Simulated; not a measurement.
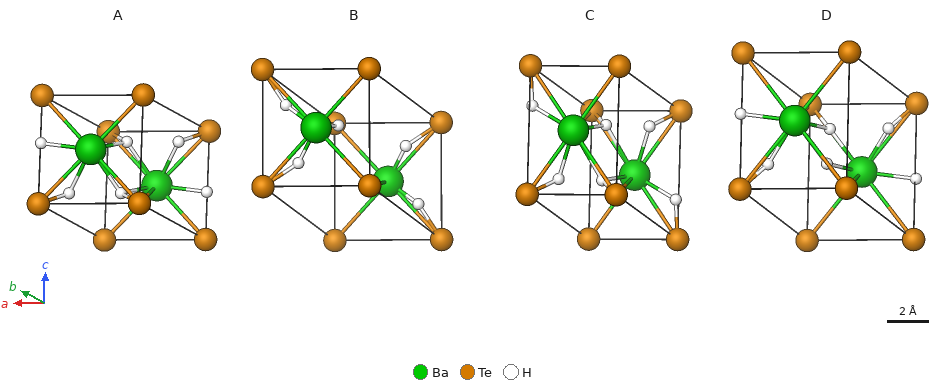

4 geometries from one relaxation of solid BaTeH6 (built on the TiCuF6-2 type type), in shuffled order. The picture is a ball-and-stick view of the cell of the calculation, seen from a free direction.

These are results of DFT, PBEsol, plane waves, PAW, not measurements. Settings: plane-wave cutoff 420 eV; k-point mesh 6 × 6 × 4; occupations fermi dirac; smearing width 0.03 eV; no spin polarisation; cell and atoms relaxed; force threshold 0.01 eV/Å; at most 120 steps.

### Put them in the order of the run, from the start to the converged end.

B, C, A, D. They are steps 0, 8, 28, 47, at +5.927 eV per cell of the calculation, +2.144 eV per cell of the calculation, +0.617 eV per cell of the calculation relative to the last. The largest moves relative to the cell, 1.64 Å, are those of H atoms. Te and Ba stay in place. Cell: a 5.424 → 5.398 Å (−0.5 %), b 5.531 → 4.717 Å (−14.7 %), c 5.779 → 6.778 Å (+17.3 %), α 62.5° → 63.1°, β 89.8° → 90.0°, γ 61.6° → 55.1°. Volume −9.3 %. Near-neighbour distances that change, for instance: H–H 3.257 → 0.790 Å, Ba–H 4.125 → 2.717 Å, Ba–H 4.035 → 2.654 Å, Ba–H 3.964 → 2.728 Å. New bonds form, among them: Ba–H (4.04 → 2.65 Å). Among the angles between lasting bonds that change: Ba–H–Te 142.7° → 138.4°. The space group (tolerance 0.01 Å) goes from P-1 (No. 2) to C2/m (No. 12). The energy falls by 5.927 eV per cell of the calculation in 41 accepted moves (47 points after the start). Largest force component: 2.1 eV/Å at the start, 0.00082 eV/Å at the end. The pressure goes from 5.25 to 0.00 GPa. The line search rejected the trial steps at points 12, 17, 20, 34 of the run. At 2 points the geometry stayed and the basis and grid were re-selected for the new cell (energy shift of 14.9 meV per cell of the calculation at most each time).

Time and hardware: the PBEsol relaxation behind this (8 atoms in its input) needed 3 min of wall time on 4 threads of Arm Neoverse V1, with a peak memory of 0.6 GiB. Command: `dft run input.yaml --threads 4 --pin off --max-ram 4608MiB --backend cpu --events-out ev --progress --plain --runs-dir out`. The host was shared, and the program was a development build.
